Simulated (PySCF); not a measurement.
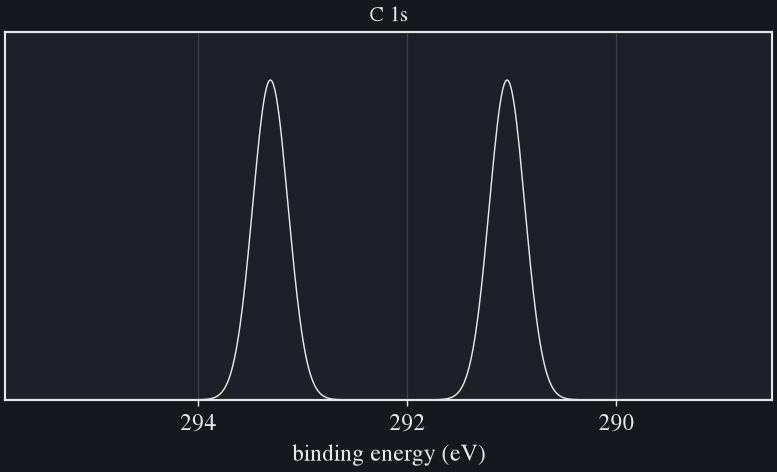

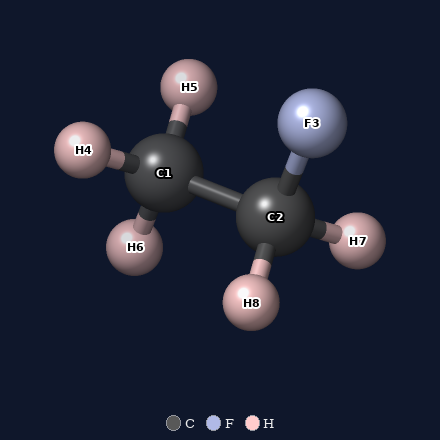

Simulated XPS of C₂H₅F, SMILES CCF. Vertical core-electron binding energies by ΔSCF (HF, pcX-2 on the ionised atom, pcseg-1 elsewhere, spin-free X2C; PySCF 2.14.0, at a PBE0-D3(BJ)/def2-SVP geometry (no frequency check)), gas phase, against the vacuum level. One atom of each kind was ionised; within a panel, areas follow the number of like atoms, Gaussians of 0.4 eV full width. Only the regions named are shown.

Assign the components.

```csv
level,atoms,binding energy (eV)
C 1s,C2,293.3
C 1s,C1,291.0
```

How large is the chemical shift across the C 1s region?

2.3 eV, from C1 at 291.0 eV to C2 at 293.3 eV.

The PySCF run behind this (8 atoms in its input) took 4.6 s (wall time) on one thread of Arm Neoverse N1, with a peak memory of 0.37 GiB. The host was shared with other jobs, which can slow a run.
